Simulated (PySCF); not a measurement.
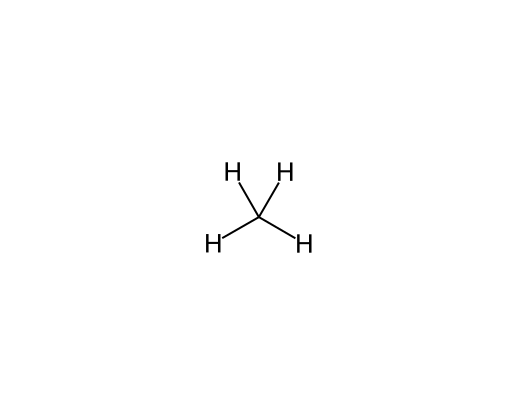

A structural formula.

Give its SMILES.

C

What is the molecular formula?

CH4.

An optimisation with B3LYP/def2-TZVP gave a structure of which point group?

Td.

More results for the same structure follow; atom numbers are the same in all pictures, views and colours differ. Computed geometry: B3LYP/def2-TZVP optimisation.

**Geometry**

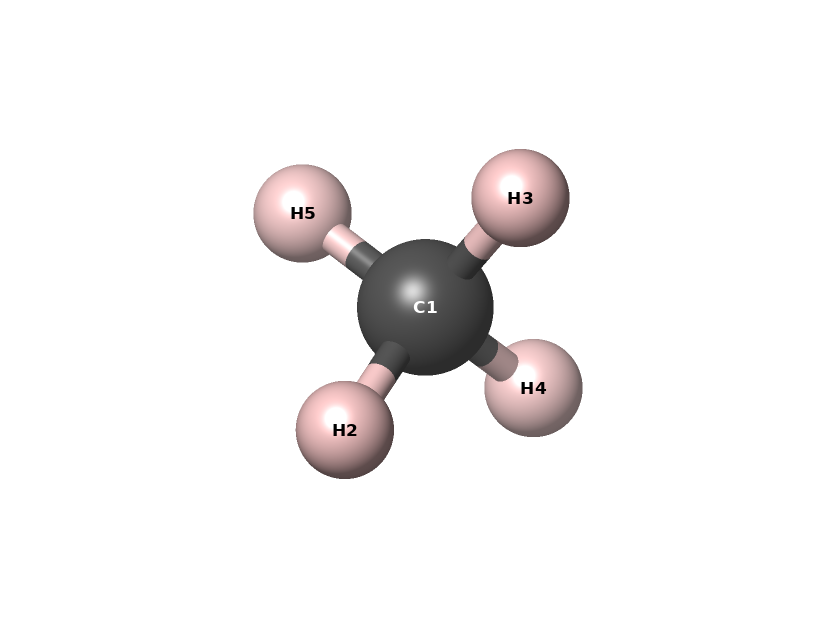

The atoms are numbered.

Estimate the angles H2–C1–H3.

| angle | degrees |
| --- | --- |
| H2–C1–H3 | 109.5 |

**Electronic properties**

Properties computed with RKS-based B3LYP, C def2-TZVP, H def2-TZVP; non-relativistic; density fitting (PySCF 2.14.0).

Computed properties:

- HOMO energy (Kohn–Sham orbital): −10.77 eV
- LUMO energy (Kohn–Sham orbital): 1.30 eV
- HOMO–LUMO gap: 12.07 eV
- mean static polarisability: 15.2 bohr³
- ideal-gas entropy at 298 K (rigid rotor, harmonic): 186.1 J/(mol K)
- harmonic zero-point energy: 117.1 kJ/mol

**Thermal motion**

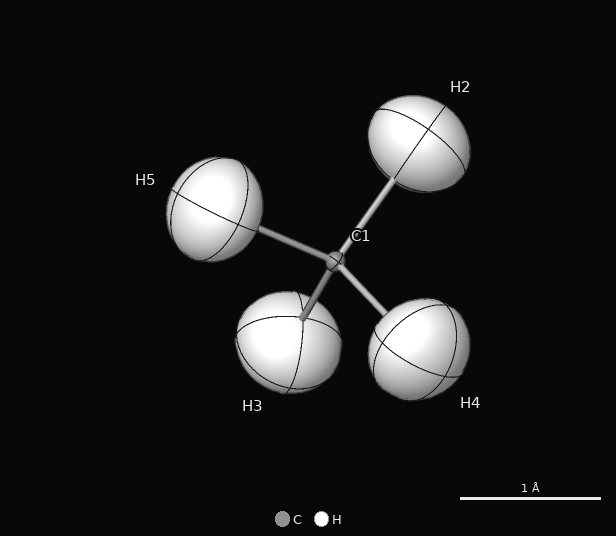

Displacement ellipsoids at the 50 % level, enlarged 3 times, from the internal vibrations of the free molecule (harmonic, no overall translation or rotation; no half-axis is drawn under 0.075 Å). Vibrations computed with RKS-based B3LYP, C def2-TZVP, H def2-TZVP; non-relativistic; density fitting (PySCF 2.14.0). Temperature: 600 K.

Give the displacement parameters, one line for each set of equivalent atoms.

```csv
atom,U_eq (Å²),rms amplitudes (Å)
C1,0.00022,"0.015, 0.015, 0.015"
"H2, H3, H4, H5",0.0064,"0.071, 0.084, 0.084"
```

**Vibrations**

Harmonic vibrations computed with RKS-based B3LYP, C def2-TZVP, H def2-TZVP; non-relativistic; density fitting (PySCF 2.14.0) at a stationary point of the same level.

List the wavenumbers.

9 modes: 1341, 1341, 1341, 1557, 1557, 3034, 3137, 3137, 3137 cm⁻¹.

**Charges**

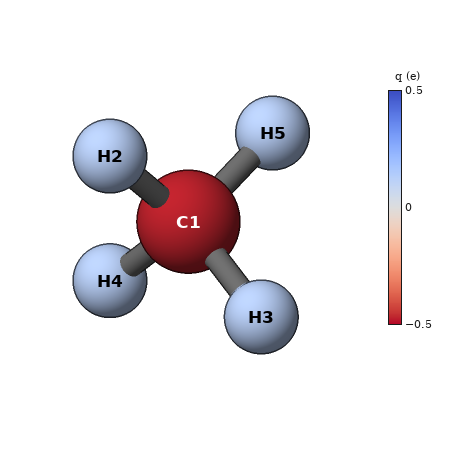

Atoms are coloured by their Mulliken charges. Level of theory: RKS-based B3LYP, C def2-TZVP, H def2-TZVP; non-relativistic; density fitting (PySCF 2.14.0).

List the Mulliken charges.

```
atom  value (e)
  C1      −0.47
  H2       0.12
  H3       0.12
  H4       0.12
  H5       0.12
```

Mulliken values depend strongly on the basis set and can even reverse the polarity of a bond.

Cost: the PySCF run behind this (5 atoms in its input) took 4.7 s of wall time on 2 threads of Arm Neoverse V2. The host was shared, so the time is rough.
